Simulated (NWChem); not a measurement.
## GW calculation of C2H3B (charge −1)

System: C2H3B, charge −1, multiplicity 2, SMILES [BH2-]C#C.
Method: G0W0 (BB1K)/cc-pV(D+d)Z, UKS (NWChem 7.3.0).

The geometry comes from this level: GFN2-xTB.

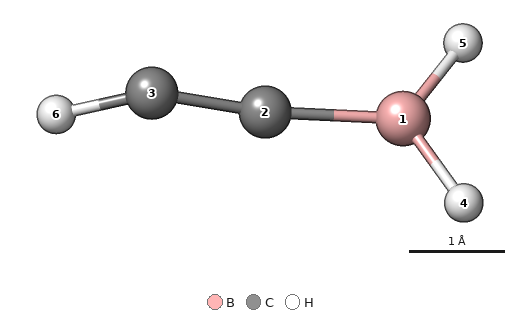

Figure 1. The structure as given in the input (ball-and-stick view, seen at a tilt; atoms are numbered from 1 in the order of the input). Bond lengths as drawn: B–C 1.46 Å, B–H 1.22 Å, C–C 1.25 Å and C–H 1.08 Å.

### The input
```
start c2h3b
memory stack 880 mb heap 220 mb global 1100 mb
charge -1

geometry units angstrom noautosym nocenter noautoz
   B     -0.791940     0.490860    -0.562860
   C      0.278910    -0.170930     0.184940
   C      1.317630    -0.705910     0.621920
   H     -1.626060    -0.143190    -1.186300
   H     -0.929720     1.701840    -0.551890
   H      1.751180    -1.172680     1.494200
end

basis spherical bse
   B library "cc-pV(D+d)Z"
   C library "cc-pV(D+d)Z"
   H library "cc-pV(D+d)Z"
end

basis "ri basis" spherical bse
   B library cc-pVTZ-RIFIT
   C library cc-pVTZ-RIFIT
   H library cc-pVTZ-RIFIT
end

dft
   xc bb1k
   mult 2
   grid fine
   direct
   maxiter 200
   print low
end

gw
   method cdgw
   states alpha occ 5 vir 2
   states beta occ 5 vir 2
   rpa
end

task dft gw
```

Machine: 1 thread of Intel Xeon (Granite Rapids), 16 GiB of memory available, shared host.

Command:
```bash
nwchem c2h3b.nw > c2h3b.out
```

### Output
```
Northwest Computational Chemistry Package (NWChem) 7.3.0
             --------------------------------------------------------

           Job information
           ---------------

    nwchem branch   = 7.3.0
    use scalapack   = T
    input           = c2h3b.nw
    prefix          = c2h3b.
    data base       = ./c2h3b.db
    status          = startup
    nproc           =        1

           Memory information
           ------------------

    heap     =     28835836 doubles =      220.0 Mbytes
    stack    =    115343361 doubles =      880.0 Mbytes
    global   =    144179200 doubles =     1100.0 Mbytes (distinct from heap & stack)
    total    =    288358397 doubles =     2200.0 Mbytes
    verify   = yes
    hardfail = no

           Directory information
           ---------------------

  0 permanent = .
  0 scratch   = .

                                NWChem Input Module
                                -------------------

 Scaling coordinates for geometry "geometry" by  1.889725989
 (inverse scale =  0.529177249)

                             Geometry "geometry" -> ""
                             -------------------------

 Output coordinates in angstroms (scale by  1.889725989 to convert to a.u.)

  No.       Tag          Charge          X              Y              Z
 ---- ---------------- ---------- -------------- -------------- --------------
    1 B                    5.0000    -0.79194000     0.49086000    -0.56286000
    2 C                    6.0000     0.27891000    -0.17093000     0.18494000
    3 C                    6.0000     1.31763000    -0.70591000     0.62192000
    4 H                    1.0000    -1.62606000    -0.14319000    -1.18630000
    5 H                    1.0000    -0.92972000     1.70184000    -0.55189000
    6 H                    1.0000     1.75118000    -1.17268000     1.49420000

      Atomic Mass
      -----------

      B                 11.009310
      C                 12.000000
      H                  1.007825

 Effective nuclear repulsion energy (a.u.)      46.4477330103

            Nuclear Dipole moment (a.u.)
            ----------------------------
        X                 Y               Z
 ---------------- ---------------- ----------------
     9.0989172515    -4.5745919814     3.3691357733

            XYZ format geometry
            -------------------
     6
 geometry
 B                    -0.79194000     0.49086000    -0.56286000
 C                     0.27891000    -0.17093000     0.18494000
 C                     1.31763000    -0.70591000     0.62192000
 H                    -1.62606000    -0.14319000    -1.18630000
 H                    -0.92972000     1.70184000    -0.55189000
 H                     1.75118000    -1.17268000     1.49420000

 ==============================================================================
                                internuclear distances
 ------------------------------------------------------------------------------
       center one      |      center two      | atomic units |  angstroms
 ------------------------------------------------------------------------------
    2 C                |   1 B                |     2.76694  |     1.46420
    3 C                |   2 C                |     2.35731  |     1.24744
    4 H                |   1 B                |     2.30396  |     1.21920
    5 H                |   1 B                |     2.30328  |     1.21884
    6 H                |   3 C                |     2.04118  |     1.08014
 ------------------------------------------------------------------------------
                         number of included internuclear distances:          5
 ==============================================================================

 ==============================================================================
                                 internuclear angles
 ------------------------------------------------------------------------------
        center 1       |       center 2       |       center 3       |  degrees
 ------------------------------------------------------------------------------
    2 C                |   1 B                |   4 H                |   121.77
    2 C                |   1 B                |   5 H                |   121.81
    4 H                |   1 B                |   5 H                |   116.36
    1 B                |   2 C                |   3 C                |   169.03
    2 C                |   3 C                |   6 H                |   143.36
 ------------------------------------------------------------------------------
                            number of included internuclear angles:          5
 ==============================================================================

                      Basis "ao basis" -> "" (spherical)
                      -----
  [basis functions not shown]

 Summary of "ao basis" -> "" (spherical)
 ------------------------------------------------------------------------------
       Tag                 Description            Shells   Functions and Types
 ---------------- ------------------------------  ------  ---------------------
 B                        cc-pV(D+d)Z                6       14   3s2p1d
 C                        cc-pV(D+d)Z                6       14   3s2p1d
 H                        cc-pV(D+d)Z                3        5   2s1p

                      Basis "ri basis" -> "" (spherical)
                      -----
  [basis functions not shown]

 Summary of "ri basis" -> "" (spherical)
 ------------------------------------------------------------------------------
       Tag                 Description            Shells   Functions and Types
 ---------------- ------------------------------  ------  ---------------------
 B                       cc-pVTZ-RIFIT              23       81   8s6p5d3f1g
 C                       cc-pVTZ-RIFIT              23       81   8s6p5d3f1g
 H                       cc-pVTZ-RIFIT              10       30   4s3p2d1f

                                 NWChem GW Module
                                 ----------------

                                 NWChem DFT Module
                                 -----------------

  Caching 1-el integrals
   Time after variat. SCF:      0.2
   Time prior to 1st pass:      0.2

           Memory utilization after 1st SCF pass:
           Heap Space remaining (MW):        0.00                 295
          Stack Space remaining (MW):      115.34           115342684

   convergence    iter        energy       DeltaE   RMS-Dens  Diis-err    time
 ---------------- ----- ----------------- --------- --------- ---------  ------
 d= 0,ls=0.0,diis     1   -102.6212721351 -1.49D+02  1.50D-02  1.36D-01     1.0
                                                     8.85D-03  1.23D-01
 d= 0,ls=0.0,diis     2   -102.6675829685 -4.63D-02  5.91D-03  8.98D-02     1.8
                                                     4.05D-03  7.74D-02
 d= 0,ls=0.0,diis     3   -102.7198700631 -5.23D-02  1.11D-03  2.30D-03     2.7
                                                     1.02D-03  3.48D-03
 d= 0,ls=0.0,diis     4   -102.7213109291 -1.44D-03  5.70D-04  1.20D-03     3.5
                                                     3.12D-04  5.85D-04
 d= 0,ls=0.0,diis     5   -102.7217440282 -4.33D-04  2.66D-04  1.47D-04     4.3
                                                     2.16D-04  2.61D-04
  Resetting Diis
 d= 0,ls=0.0,diis     6   -102.7218982302 -1.54D-04  1.67D-04  2.66D-05     5.2
                                                     1.25D-04  1.29D-05
 d= 0,ls=0.0,diis     7   -102.7219444417 -4.62D-05  6.55D-05  3.22D-06     6.0
                                                     5.47D-05  3.07D-06
 d= 0,ls=0.0,diis     8   -102.7219539647 -9.52D-06  6.14D-05  2.24D-06     6.8
                                                     3.57D-05  8.62D-07
 d= 0,ls=0.0,diis     9   -102.7219590448 -5.08D-06  3.88D-05  3.88D-07     7.6
                                                     4.97D-05  2.29D-06
 d= 0,ls=0.0,diis    10   -102.7219620105 -2.97D-06  3.09D-05  4.74D-07     8.4
                                                     1.82D-05  9.14D-08
 d= 0,ls=0.0,diis    11   -102.7219625597 -5.49D-07  4.01D-06  6.51D-09     9.2
                                                     3.76D-06  9.72D-09

         Total DFT energy =     -102.721962559682
      One electron energy =     -233.336817781883
           Coulomb energy =      100.278674234967
    Exchange-Corr. energy =      -16.111552023099
 Nuclear repulsion energy =       46.447733010332

 Numeric. integr. density =       21.000000084202

     Total iterative time =      9.0s

     --------------------------
     Expectation value of S2:
     --------------------------
      <S2> =      0.7707 (Exact =     0.7500)

                             ***********************
                             ***        GW       ***
                             ***********************

                 Memory Information
                 ------------------
          Available GA per process is          1100.0 MBs
          Available stack per process is        880.0 MBs
          Available heap per process is           0.0 MBs

          Peak memory in Initialization
              Peak GA per process is                  4.4 MBs
              Peak stack per process is               0.0 MBs
              Peak heap per process is                4.6 MBs
              Memory not in MA per process            0.0 MBs

          Peak memory in CDGW Calculation
              Peak GA per process is                  6.2 MBs
              Peak stack per process is               1.7 MBs
              Peak heap per process is                2.0 MBs
              Memory not in MA per process            0.0 MBs

          Computing 2-center integrals
          Computing Inverse Cholesky factor
          Computing 3-center integrals
          Computing Vxc

 Grid_pts file          = ./c2h3b.gridpts.0
 Record size in doubles =  12289        No. of grid_pts per rec  =   3070
 Max. records in memory =     84        Max. recs in file   = *********

          Computing Sigma_x
          Computing W(iw) on the imaginary grid
          Solving quasiparticle equations

                  Alpha Orbitals
          State     Energy (eV)     Error (eV)
          -----------------------------------
@GW         7         -6.718           0.003
@GW         8         -5.986           0.004
@GW         9         -4.235           0.002
@GW        10         -3.411           0.004
@GW        11         -0.160           0.003
@GW        12          9.264           0.004
@GW        13          9.720           0.004

                   Beta Orbitals
          State     Energy (eV)     Error (eV)
          -----------------------------------
@GW         6         -9.500           0.004
@GW         7         -6.583           0.003
@GW         8         -5.873           0.004
@GW         9         -3.654           0.003
@GW        10         -3.287           0.004
@GW        11          6.972           0.005
@GW        12          9.904           0.001

  Exact exchange energy   =          -15.450404846182
 RPA correlation energy   =           -0.502555083584
  GM correlation energy   =           -0.874108746114

       Total RPA energy   =         -102.563415951974
        Total GM energy   =         -102.934969614504

     GW Timing Statistics
   ------------------------
   Init.   :          0.0s
     ERIs  :          0.2s
     Distr.:          0.0s
     Vxc   :          0.9s
   Vmo     :          0.0s
   iW      :          1.2s
   I_n     :          0.0s
   R_n     :          0.1s
   GW total:          2.4s

 Task  times  cpu:       11.6s     wall:       11.6s
 Total times  cpu:       11.6s     wall:       11.6s
```

### Summary

```json
{"quantity": "outcome", "value": "converged"}
{"quantity": "total energy", "value": "−102.721963 hartree"}
{"quantity": "⟨S²⟩", "value": "0.771"}
{"quantity": "wall time", "value": "12 s"}
{"quantity": "peak memory", "value": "0.13 GiB"}
```
